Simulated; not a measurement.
**SnTe: how the settings move a single-point run**

Aim: see which settings change the result for SnTe, by how much, and at what cost.

Program: an electronic-structure code. Level of theory: reference: DFT, HSE06, plane waves, PAW. These are calculated values, not measurements.

4 further runs of the same task are left out: 4 that didn't finish.

### 1 The structure to begin with

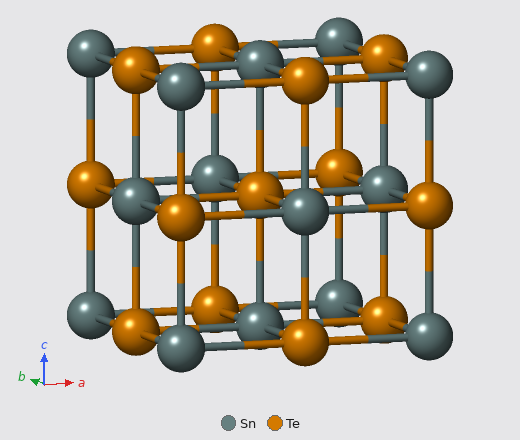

Start, viewed slightly off an axis; tin teal, tellurium orange. Atoms on the faces are drawn again on the opposite ones. The cell drawn here is the conventional one.

As a file:

```xyz
2
Lattice="0.0000 3.1893 3.1893 3.1893 0.0000 3.1893 3.1893 3.1893 0.0000" Properties=species:S:1:pos:R:3 pbc="T T T"
Sn    0.0000    0.0000    0.0000
Te    3.1893    3.1893    3.1893
```

### 2 The reference run

input.yaml reads:

```yaml
crystal:
  lattice:
    - [0.0, 3.1893300331, 3.1893300331]
    - [3.1893300331, 0.0, 3.1893300331]
    - [3.1893300331, 3.1893300331, 0.0]
  atoms:
    - { symbol: Sn, position: [0.0, 0.0, 0.0] }
    - { symbol: Te, position: [0.5, 0.5, 0.5] }
kpoints:
  mp_grid: { grid: [4, 4, 4] }
hamiltonian:
  xc: hse06
scf:
  occupations: { method: fermi_dirac, width: 0.02 }
  n_extra_bands: 4
output:
  forces: true
  stress: true
  eigenvalues: true
```

Command:

```bash
$ dft run input.yaml --threads 4 --pin off --max-ram 3686MiB --backend cpu --events-out ev --progress --plain --runs-dir out
```

The log of the run, shortened:

```text
Warning: output.stress: scf.convergence.dr2_threshold = 1e-7 eV (the SCF's general default) is looser than the 2e-10 eV advised for a printed stress (1e-10 eV for each atom of the cell: 2). What an SCF threshold leaves in a stress goes as its square root, and in the free energy as the [...]
Warning: output.stress: scf.exx.energy_threshold = 1e-6 eV is looser than the 2e-8 eV advised for a stress under a hybrid functional (1e-8 eV for each atom of the cell: 2). Every SCF of the exchange loop can meet its threshold on dr2 while the loop round them stops early: no threshold on [...]
Warning: RAYON_NUM_THREADS=4 ignored (pool sized by the plan → 4); use --threads N
scf.n_extra_bands = 4 over 15 filled bands (N_el = 30.0): the run solves 19 bands
[...]
Pseudopotentials: kind: paw
Pseudopotential: Sn, paw, valence charge 14, recommended cutoff 420 eV (normal), Sn.paw
Pseudopotential: Te, paw, valence charge 16, recommended cutoff 420 eV (normal), Te.paw
Functional definition: HSE06
[...]
Crystal: 2 atoms, lattice volume = 64.883 Å³
Basis set: ecut = 420 eV, 1243 PW (Γ), exchange–correlation on 64×64×64 points (8 copies of the dense FFT grid, shifted against one another)
Bands: 19, of which v1, the nominal top of the filled ones, is band 15 counted from 1 (14 counted from 0)
Symmetry: 48 space group operations
Space group: Fm-3m (ITA 225), of the structure as read, at distance tolerance 4.0e-5 Å
k-points: 8 of 64
[...]
SCF iter   1: F=—  HF=-13004.737800 eV  |F-HF|=—  |Δ(HF+E_count)|=         —  Δρ=9.89e-4  dr2=8.59e-4  ethr=1.77e-3  ⟨swp⟩=8.4  Hψ=615  notcnv=0
[...]
Frozen-core exchange: fock
[...]
SCF 2 stopped early in 5 iterations: F = -13013.221763 eV  dr2 = 1.72e-6
hybrid outer 1: dexx = +8.956e-3 eV, tail = 1.12e-4 eV
[...]
Frozen-core exchange: fock
[...]
SCF iter   4: F=-13013.221558 eV  HF=-13013.221558 eV  |F-HF|=4.06e-9  |Δ(HF+E_count)|=  5.46e-12  Δρ=1.94e-6  dr2=5.22e-9  ethr=1.31e-10  ⟨swp⟩=4.2  Hψ=358  notcnv=0  defer=1
[...]
hybrid outer 2: dexx = +7.660e-7 eV, tail = 2.57e-8 eV, Δε = 4.13e-3 eV (about 1.40e-4 eV left of the loop's levels)
hybrid SCF converged: 2 outer / 9 inner (+8 warm-up), last move |dexx| = 7.66e-7 eV, tail = 2.57e-8 eV
Stability not checked: this state was not tested for a lower state beside it, because the functional holds exact exchange (a hybrid, or Hartree-Fock), whose exchange loop this test does not read (fock_operator; see scf.lower_state_search)
Free energy (F): -13013.221557 eV
Frozen-core exchange: fock
[...]
E sigma→0 (E₀):  -13013.221530 eV
Entropy (-TS):   -0.000055 eV (-0.027 meV/atom)
Fermi energy:    9.170714 eV
[...]
--- Forces (eV/Å), atoms counted from 1 ---
  atom   1  Sn    -0.00000000    -0.00000000     0.00000000
  atom   2  Te     0.00000000    -0.00000000    -0.00000000
[...]
--- Stress (GPa, compression-positive) ---
       -0.298539       0.000000       0.000000
        0.000000      -0.298539      -0.000000
       -0.000000       0.000000      -0.298539
  P = ⅓ Tr σ = -0.2985 GPa (-2.985 kbar)
--- Band table (eV; the first three rows and the last of 8) ---
  k-point 0: bands = ["-30.5639", "-30.5639", "-30.5558", "-30.5558", "-30.5558", "-15.2583", "-15.2583", "-15.2469", "-15.2469", "-15.2469", "-4.9466", "3.8634", "6.6223", "6.6223", "6.6223", "12.8341", "12.8341", "12.8341", "14.2837"]
[...]
```

Run time: 8.7 s. Hardware: 4 threads of Arm Neoverse V1, shared host; peak memory 0.86 GiB.

### 3 Changing settings: exchange pbe, correlation pbe, coeff 0.2

Changes to input.yaml since step 2:

```diff
@@ -11,3 +11,3 @@
 hamiltonian:
-  xc: hse06
+  xc: { exchange: pbe, correlation: pbe, exx: { coeff: 0.2 } }
 scf:
```

Command:

```bash
$ dft run input.yaml --threads 4 --pin off --max-ram 3686MiB --backend cpu --events-out ev --progress --plain --runs-dir out
```

The log of the run, shortened:

```text
Warning: output.stress: scf.convergence.dr2_threshold = 1e-7 eV (the SCF's general default) is looser than the 2e-10 eV advised for a printed stress (1e-10 eV for each atom of the cell: 2). What an SCF threshold leaves in a stress goes as its square root, and in the free energy as the [...]
Warning: output.stress: scf.exx.energy_threshold = 1e-6 eV is looser than the 2e-8 eV advised for a stress under a hybrid functional (1e-8 eV for each atom of the cell: 2). Every SCF of the exchange loop can meet its threshold on dr2 while the loop round them stops early: no threshold on [...]
Warning: RAYON_NUM_THREADS=4 ignored (pool sized by the plan → 4); use --threads N
scf.n_extra_bands = 4 over 15 filled bands (N_el = 30.0): the run solves 19 bands
[...]
Pseudopotentials: kind: paw
Pseudopotential: Sn, paw, valence charge 14, recommended cutoff 420 eV (normal), Sn.paw
Pseudopotential: Te, paw, valence charge 16, recommended cutoff 420 eV (normal), Te.paw
Functional definition: unnamed
[...]
Crystal: 2 atoms, lattice volume = 64.883 Å³
Basis set: ecut = 420 eV, 1243 PW (Γ), exchange–correlation on 64×64×64 points (8 copies of the dense FFT grid, shifted against one another)
[...]
hybrid outer 3: dexx = +4.588e-7 eV, tail = 3.78e-8 eV, Δε = 1.91e-3 eV (about 7.75e-5 eV left of the loop's levels)
hybrid SCF converged: 3 outer / 16 inner (+8 warm-up), last move |dexx| = 4.59e-7 eV, tail = 3.78e-8 eV
Stability not checked: this state was not tested for a lower state beside it, because the functional holds exact exchange (a hybrid, or Hartree-Fock), whose exchange loop this test does not read (fock_operator; see scf.lower_state_search)
Free energy (F): -13010.210691 eV
Frozen-core exchange: fock
[...]
E sigma→0 (E₀):  -13010.210691 eV
Fermi energy:    9.171501 eV
[...]
--- Forces (eV/Å), atoms counted from 1 ---
  atom   1  Sn    -0.00000000    -0.00000000    -0.00000000
  atom   2  Te     0.00000000     0.00000000    -0.00000000
[...]
--- Stress (GPa, compression-positive) ---
       -0.058219      -0.000000       0.000000
       -0.000000      -0.058219       0.000000
        0.000000      -0.000000      -0.058219
  P = ⅓ Tr σ = -0.0582 GPa (-0.582 kbar)
--- Band table (eV; the first three rows and the last of 8) ---
  k-point 0: bands = ["-30.3262", "-30.3262", "-30.3188", "-30.3188", "-30.3188", "-15.0973", "-15.0973", "-15.0873", "-15.0873", "-15.0873", "-4.9712", "3.6346", "6.4367", "6.4367", "6.4367", "13.0544", "13.0544", "13.0544", "14.5033"]
[...]
```

Run time: 9.1 s. Hardware: 4 threads of Arm Neoverse V1, shared host; peak memory 0.86 GiB.

After a change of functional the difference of the totals has no physical meaning; the gap on the mesh goes from 0.26 to 0.65 eV.

### 4 Changing settings: exchange pbe, correlation pbe, coeff 0.3, omega 0.3

Changes to input.yaml since step 2:

```diff
@@ -11,3 +11,3 @@
 hamiltonian:
-  xc: hse06
+  xc: { exchange: pbe, correlation: pbe, exx: { coeff: 0.3, omega: 0.3 } }
 scf:
```

Command:

```bash
$ dft run input.yaml --threads 4 --pin off --max-ram 3686MiB --backend cpu --events-out ev --progress --plain --runs-dir out
```

The log of the run, shortened:

```text
Warning: output.stress: scf.convergence.dr2_threshold = 1e-7 eV (the SCF's general default) is looser than the 2e-10 eV advised for a printed stress (1e-10 eV for each atom of the cell: 2). What an SCF threshold leaves in a stress goes as its square root, and in the free energy as the [...]
Warning: output.stress: scf.exx.energy_threshold = 1e-6 eV is looser than the 2e-8 eV advised for a stress under a hybrid functional (1e-8 eV for each atom of the cell: 2). Every SCF of the exchange loop can meet its threshold on dr2 while the loop round them stops early: no threshold on [...]
Warning: RAYON_NUM_THREADS=4 ignored (pool sized by the plan → 4); use --threads N
scf.n_extra_bands = 4 over 15 filled bands (N_el = 30.0): the run solves 19 bands
[...]
Pseudopotentials: kind: paw
Pseudopotential: Sn, paw, valence charge 14, recommended cutoff 420 eV (normal), Sn.paw
Pseudopotential: Te, paw, valence charge 16, recommended cutoff 420 eV (normal), Te.paw
Functional definition: unnamed
[...]
Crystal: 2 atoms, lattice volume = 64.883 Å³
Basis set: ecut = 420 eV, 1243 PW (Γ), exchange–correlation on 64×64×64 points (8 copies of the dense FFT grid, shifted against one another)
[...]
hybrid outer 2: dexx = +1.110e-6 eV, tail = 3.35e-8 eV, Δε = 4.57e-3 eV (about 1.46e-4 eV left of the loop's levels)
hybrid SCF converged: 2 outer / 9 inner (+8 warm-up), last move |dexx| = 1.11e-6 eV, tail = 3.35e-8 eV
Stability not checked: this state was not tested for a lower state beside it, because the functional holds exact exchange (a hybrid, or Hartree-Fock), whose exchange loop this test does not read (fock_operator; see scf.lower_state_search)
Free energy (F): -13014.904330 eV
Frozen-core exchange: fock
[...]
E sigma→0 (E₀):  -13014.904250 eV
Entropy (-TS):   -0.000160 eV (-0.080 meV/atom)
Fermi energy:    9.175983 eV
[...]
--- Forces (eV/Å), atoms counted from 1 ---
  atom   1  Sn    -0.00000000    -0.00000000     0.00000000
  atom   2  Te    -0.00000000     0.00000000     0.00000000
[...]
--- Stress (GPa, compression-positive) ---
       -0.372434      -0.000000       0.000000
       -0.000000      -0.372434      -0.000000
        0.000000      -0.000000      -0.372434
  P = ⅓ Tr σ = -0.3724 GPa (-3.724 kbar)
--- Band table (eV; the first three rows and the last of 8) ---
  k-point 0: bands = ["-30.9125", "-30.9125", "-30.9039", "-30.9039", "-30.9039", "-15.5176", "-15.5176", "-15.5046", "-15.5046", "-15.5046", "-5.0133", "3.9132", "6.6470", "6.6470", "6.6470", "12.7929", "12.7929", "12.7929", "14.2423"]
[...]
```

Wall time 8.3 s (4 threads of Arm Neoverse V1, shared host); peak memory 0.85 GiB.

Total energies don't compare across a change of functional; the gap on the mesh goes from 0.26 to 0.21 eV.

### 5 Variant: exchange pbe, correlation pbe, coeff 0.75, omega 0.2078

Changes to input.yaml since step 2:

```diff
@@ -11,3 +11,6 @@
 hamiltonian:
-  xc: hse06
+  xc:
+    exchange: pbe
+    correlation: pbe
+    exx: { coeff: 0.75, omega: 0.2078 }
 scf:
```

Command:

```bash
$ dft run input.yaml --threads 4 --pin off --max-ram 3686MiB --backend cpu --events-out ev --progress --plain --runs-dir out
```

The log of the run, shortened:

```text
Warning: output.stress: scf.convergence.dr2_threshold = 1e-7 eV (the SCF's general default) is looser than the 2e-10 eV advised for a printed stress (1e-10 eV for each atom of the cell: 2). What an SCF threshold leaves in a stress goes as its square root, and in the free energy as the [...]
Warning: output.stress: scf.exx.energy_threshold = 1e-6 eV is looser than the 2e-8 eV advised for a stress under a hybrid functional (1e-8 eV for each atom of the cell: 2). Every SCF of the exchange loop can meet its threshold on dr2 while the loop round them stops early: no threshold on [...]
Warning: RAYON_NUM_THREADS=4 ignored (pool sized by the plan → 4); use --threads N
scf.n_extra_bands = 4 over 15 filled bands (N_el = 30.0): the run solves 19 bands
[...]
Pseudopotentials: kind: paw
Pseudopotential: Sn, paw, valence charge 14, recommended cutoff 420 eV (normal), Sn.paw
Pseudopotential: Te, paw, valence charge 16, recommended cutoff 420 eV (normal), Te.paw
Functional definition: unnamed
[...]
Crystal: 2 atoms, lattice volume = 64.883 Å³
Basis set: ecut = 420 eV, 1243 PW (Γ), exchange–correlation on 64×64×64 points (8 copies of the dense FFT grid, shifted against one another)
[...]
hybrid outer 4: dexx = +2.356e-8 eV, tail = 2.27e-8 eV, Δε = 1.43e-3 eV (about 5.17e-4 eV left of the loop's levels)
hybrid SCF converged: 4 outer / 17 inner (+8 warm-up), last move |dexx| = 2.36e-8 eV, tail = 2.27e-8 eV
Stability not checked: this state was not tested for a lower state beside it, because the functional holds exact exchange (a hybrid, or Hartree-Fock), whose exchange loop this test does not read (fock_operator; see scf.lower_state_search)
Free energy (F): -13030.496869 eV
Frozen-core exchange: fock
[...]
E sigma→0 (E₀):  -13030.496869 eV
Fermi energy:    9.210913 eV
[...]
--- Forces (eV/Å), atoms counted from 1 ---
  atom   1  Sn     0.00000000    -0.00000000     0.00000000
  atom   2  Te    -0.00000000     0.00000000    -0.00000000
[...]
--- Stress (GPa, compression-positive) ---
       -1.899517      -0.000000       0.000000
       -0.000000      -1.899517       0.000000
        0.000000       0.000000      -1.899517
  P = ⅓ Tr σ = -1.8995 GPa (-18.995 kbar)
--- Band table (eV; the first three rows and the last of 8) ---
  k-point 0: bands = ["-36.0649", "-36.0649", "-36.0499", "-36.0499", "-36.0499", "-20.2823", "-20.2823", "-20.2547", "-20.2547", "-20.2547", "-8.0253", "3.0714", "5.6204", "5.6204", "5.6204", "13.7297", "13.7297", "13.7297", "14.8919"]
[...]
```

Wall time 10 s (4 threads of Arm Neoverse V1, shared host); peak memory 0.85 GiB.

After a change of functional the difference of the totals has no physical meaning; the pressure goes from -0.3 to -1.9 GPa and the gap on the mesh goes from 0.26 to 0.94 eV. At this fixed cell a lower pressure means that this functional prefers a smaller volume than the reference.

### 6 Variant: exchange pbe, correlation pbe, coeff 0.4, omega 0.5

Changes to input.yaml since step 2:

```diff
@@ -11,3 +11,3 @@
 hamiltonian:
-  xc: hse06
+  xc: { exchange: pbe, correlation: pbe, exx: { coeff: 0.4, omega: 0.5 } }
 scf:
```

Command:

```bash
$ dft run input.yaml --threads 4 --pin off --max-ram 3686MiB --backend cpu --events-out ev --progress --plain --runs-dir out
```

The log of the run, shortened:

```text
Warning: output.stress: scf.convergence.dr2_threshold = 1e-7 eV (the SCF's general default) is looser than the 2e-10 eV advised for a printed stress (1e-10 eV for each atom of the cell: 2). What an SCF threshold leaves in a stress goes as its square root, and in the free energy as the [...]
Warning: output.stress: scf.exx.energy_threshold = 1e-6 eV is looser than the 2e-8 eV advised for a stress under a hybrid functional (1e-8 eV for each atom of the cell: 2). Every SCF of the exchange loop can meet its threshold on dr2 while the loop round them stops early: no threshold on [...]
Warning: RAYON_NUM_THREADS=4 ignored (pool sized by the plan → 4); use --threads N
scf.n_extra_bands = 4 over 15 filled bands (N_el = 30.0): the run solves 19 bands
[...]
Pseudopotentials: kind: paw
Pseudopotential: Sn, paw, valence charge 14, recommended cutoff 420 eV (normal), Sn.paw
Pseudopotential: Te, paw, valence charge 16, recommended cutoff 420 eV (normal), Te.paw
Functional definition: unnamed
[...]
Crystal: 2 atoms, lattice volume = 64.883 Å³
Basis set: ecut = 420 eV, 1243 PW (Γ), exchange–correlation on 64×64×64 points (8 copies of the dense FFT grid, shifted against one another)
[...]
hybrid outer 2: dexx = +1.657e-6 eV, tail = 7.07e-8 eV, Δε = 7.31e-3 eV (about 2.65e-4 eV left of the loop's levels)
hybrid SCF converged: 2 outer / 10 inner (+8 warm-up), last move |dexx| = 1.66e-6 eV, tail = 7.07e-8 eV
Stability not checked: this state was not tested for a lower state beside it, because the functional holds exact exchange (a hybrid, or Hartree-Fock), whose exchange loop this test does not read (fock_operator; see scf.lower_state_search)
Free energy (F): -13018.098044 eV
Frozen-core exchange: fock
[...]
E sigma→0 (E₀):  -13018.097611 eV
Entropy (-TS):   -0.000866 eV (-0.433 meV/atom)
Fermi energy:    9.185994 eV
[...]
--- Forces (eV/Å), atoms counted from 1 ---
  atom   1  Sn    -0.00000000     0.00000000    -0.00000000
  atom   2  Te    -0.00000000     0.00000000    -0.00000000
[...]
--- Stress (GPa, compression-positive) ---
       -0.348993      -0.000000       0.000000
       -0.000000      -0.348993      -0.000000
       -0.000000       0.000000      -0.348993
  P = ⅓ Tr σ = -0.3490 GPa (-3.490 kbar)
--- Band table (eV; the first three rows and the last of 8) ---
  k-point 0: bands = ["-31.3849", "-31.3849", "-31.3757", "-31.3757", "-31.3757", "-15.7938", "-15.7938", "-15.7779", "-15.7779", "-15.7779", "-4.8468", "4.0267", "6.7274", "6.7274", "6.7274", "12.7046", "12.7046", "12.7046", "14.1518"]
[...]
```

Run time: 8.3 s. Hardware: 4 threads of Arm Neoverse V1, shared host; peak memory 0.86 GiB.

Total energies don't compare across a change of functional; the gap on the mesh goes from 0.26 to 0.13 eV.

### 7 Side by side

```tsv
run	ending	energy change	pressure (GPa)	gap (eV)	force (eV/Å)	cycles	time
reference	converged	-	-0.3	0.26	0.00	17	8.7 s
1: exchange pbe, correlation pbe, coeff 0.2	converged	not comparable	-0.1	0.65	0.00	24	9.1 s
2: exchange pbe, correlation pbe, coeff 0.3, omega 0.3	converged	not comparable	-0.4	0.21	0.00	17	8.3 s
3: exchange pbe, correlation pbe, coeff 0.75, omega 0.2078	converged	not comparable	-1.9	0.94	0.00	25	10 s
4: exchange pbe, correlation pbe, coeff 0.4, omega 0.5	converged	not comparable	-0.3	0.13	0.00	18	8.3 s
```

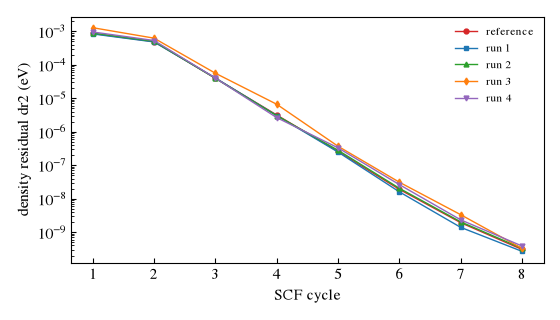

Residual by cycle in the longest SCF loop of each run; runs are numbered as in the table.

The gap of the reference lacks spin-orbit coupling, though the cell holds Te.
